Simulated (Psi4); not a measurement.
Single-point calculation of CBrClF$_{2}$

CBrClF$_{2}$, multiplicity 3, computed with wB97M-V/cc-pVDZ, UKS (Psi4 1.11).

The run did not end well. The geometry is that of the parent species in another charge or spin state. The geometry comes from this level: PBE0-D4/def2-TZVP.

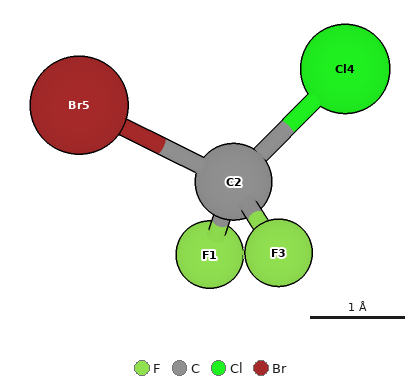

The structure (ball-and-stick view, seen at a tilt; atoms are numbered from 1 in the order of the input). Bond lengths as drawn: Br–C 1.94 Å, C–Cl 1.75 Å and C–F 1.33 Å.

## Input file (job.py)
```python
import psi4

psi4.set_memory('1600 MB')
psi4.set_num_threads(1)
psi4.set_output_file('psi4.out', False)

m = psi4.geometry("""
0 3
F     -1.109500     0.024800     0.813100
C     -0.019800    -0.087100     0.067100
F      0.823600    -0.897500     0.690400
Cl    -0.444800    -0.770600    -1.492300
Br     0.800400     1.656800    -0.119700
symmetry c1
""")

options = {'reference': 'uks', 'puream': True, 'e_convergence': 1e-09, 'd_convergence': 1e-08, 'scf_type': 'pk', 'dft_radial_points': 99, 'dft_spherical_points': 590, 'maxiter': 200}
psi4.set_options(options)

E, wfn = psi4.energy('wb97m-v/cc-pVDZ', return_wfn=True)
print(f'total energy {E:.8f} hartree = {E * 27.211386:.5f} eV')
for k, v in sorted(psi4.core.scalar_variables().items()):
    print(f'{k:45s} {v:18.10f}')
```

Run as:
```bash
python job.py
```

## What the program printed
```
Psi4 1.11 release

   => Loading Basis Set <=

    Name: CC-PVDZ
    Role: ORBITAL
    Keyword: BASIS

         ---------------------------------------------------------
                                   SCF
                              UKS Reference
                        1 Threads,   1525 MiB Core
         ---------------------------------------------------------

  ==> Geometry <==

    Molecular point group: c1
    Full point group: C1

    Geometry (in Angstrom), charge = 0, multiplicity = 3:

       Center              X                  Y                   Z               Mass
    ------------   -----------------  -----------------  -----------------  -----------------
         F           -1.365430103891    -0.501058529221     1.009954149159    18.998403162730
         C           -0.275730103891    -0.612958529221     0.263954149159    12.000000000000
         F            0.567669896109    -1.423358529221     0.887254149159    18.998403162730
         CL          -0.700730103891    -1.296458529221    -1.295445850841    34.968852682000
         BR           0.544469896109     1.130941470779     0.077154149159    78.918337600000

  Running in c1 symmetry.

  Rotational constants: A =      0.12903  B =      0.05659  C =      0.04942 [cm^-1]
  Rotational constants: A =   3868.26489  B =   1696.46553  C =   1481.58430 [MHz]
  Nuclear repulsion =  442.820372606115598

  Charge       = 0
  Multiplicity = 3
  Electrons    = 76
  Nalpha       = 39
  Nbeta        = 37

  ==> Algorithm <==

  SCF Algorithm Type is PK.
  DIIS enabled.
  MOM disabled.
  Fractional occupation disabled.
  Guess Type is SAD.
  Energy threshold   = 1.00e-09
  Density threshold  = 1.00e-08
  Integral threshold = 1.00e-12

  ==> Primary Basis <==

  Basis Set: CC-PVDZ
    Blend: CC-PVDZ
    Number of shells: 37
    Number of basis functions: 87
    Number of Cartesian functions: 93
    Spherical Harmonics?: true
    Max angular momentum: 2

  ==> DFT Potential <==

   => LibXC <=

    Version 7.1.2

   => Composite Functional: WB97M-V <=

    wB97M-V Hyb-GGA Exchange-Correlation Functional

    Deriv               =              1
    GGA                 =           TRUE
    Meta                =           TRUE

    Exchange Hybrid     =           TRUE
    MP2 Hybrid          =          FALSE

   => Exchange-Correlation Functionals <=

    1.0000   wB97M-V exchange-correlation functional

   => Exact (HF) Exchange <=

    0.8500            HF,LR [omega = 0.3000]
    0.1500               HF

   => LibXC Density Thresholds  <==

    XC_HYB_MGGA_XC_WB97M_V:  1.00E-13

   => VV10 Non-Local Parameters <=

    VV10 B              =     6.0000E+00
    VV10 C              =     1.0000E-02

   => Molecular Quadrature <=

    Radial Scheme          =       TREUTLER
    Pruning Scheme         =           NONE
    Nuclear Scheme         =       TREUTLER

    Blocking Scheme        =         OCTREE
    BS radius alpha        =              1
    Pruning alpha          =              1
    Radial Points          =             99
    Spherical Points       =            590
    Total Points           =         269310
    Total Blocks           =           2027
    Max Points             =            256
    Max Functions          =             87
    Weights Tolerance      =       1.00E-15

  ==> Integral Setup <==

  Using in-core PK algorithm.
   Calculation information:
      Number of atoms:                   5
      Number of AO shells:              37
      Number of primitives:            206
      Number of atomic orbitals:        93
      Number of basis functions:        87

      Integral cutoff                 1.00e-12
      Number of threads:                 1

  Performing in-core PK
  Using 21986118 doubles for integral storage.
  We computed 239310 shell quartets total.
  Whereas there are 247456 unique shell quartets.

  Computing range-separated integrals for PK
  We computed 239310 wK shell quartets total.
  Whereas there are 247456 wK unique shell quartets.

  ==> DiskJK: Disk-Based J/K Matrices <==

    J tasked:                  Yes
    K tasked:                  Yes
    wK tasked:                 Yes
    Omega:               3.000E-01
    Memory [MiB]:              437
    Schwarz Cutoff:          1E-12

  Cached 33.3% of DFT collocation blocks in 0.475 [GiB].

  Minimum eigenvalue in the overlap matrix is 1.0037814268E-02.
  Reciprocal condition number of the overlap matrix is 2.7530580675E-03.
    Using symmetric orthogonalization.

  ==> Pre-Iterations <==

  SCF Guess: Superposition of Atomic Densities via on-the-fly atomic UHF (no occupation information).

   -------------------------
    Irrep   Nso     Nmo
   -------------------------
     A         87      87
   -------------------------
    Total      87      87
   -------------------------

  ==> Iterations <==

                        Total Energy        Delta E     RMS |[F,P]|

   @UKS iter SAD: -3270.35919290667925   -3.27036e+03   0.00000e+00
   @UKS iter   1: -3271.48494666688521   -1.12575e+00   7.88311e-03 DIIS/ADIIS
   @UKS iter   2: -3271.52379588074155   -3.88492e-02   7.00930e-03 DIIS/ADIIS
   @UKS iter   3: -3271.67933800042465   -1.55542e-01   9.43614e-04 DIIS/ADIIS
   @UKS iter   4: -3271.68504121344586   -5.70321e-03   4.07310e-04 DIIS/ADIIS
   @UKS iter   5: -3271.68800984216978   -2.96863e-03   2.56322e-04 DIIS/ADIIS
   @UKS iter   6: -3271.68951835603275   -1.50851e-03   1.81734e-04 DIIS/ADIIS
   @UKS iter   7: -3271.69189268307809   -2.37433e-03   1.01067e-04 DIIS/ADIIS
   @UKS iter   8: -3271.69275370433934   -8.61021e-04   5.34008e-05 DIIS
   @UKS iter   9: -3271.69287286528379   -1.19161e-04   5.07543e-05 DIIS
   @UKS iter  10: -3271.69296171356200   -8.88483e-05   2.53479e-05 DIIS
   @UKS iter  11: -3271.69301752956244   -5.58160e-05   1.43130e-05 DIIS
   @UKS iter  12: -3271.69303421774021   -1.66882e-05   9.04432e-06 DIIS
   @UKS iter  13: -3271.69303923646157   -5.01872e-06   3.09202e-06 DIIS
   @UKS iter  14: -3271.69303977211848   -5.35657e-07   1.00253e-06 DIIS
   @UKS iter  15: -3271.69303980365021   -3.15317e-08   3.84980e-07 DIIS
```

## Outcome

- outcome: stopped at the time limit
- hardware: 1 thread of Intel Xeon @ 2.50GHz (Skylake/Cascade Lake), 189 GiB of memory available, shared host
- wall time: 6.8 min
- peak memory: 1.1 GiB

## What went wrong

The run was cut off by its time limit, so the output is incomplete.
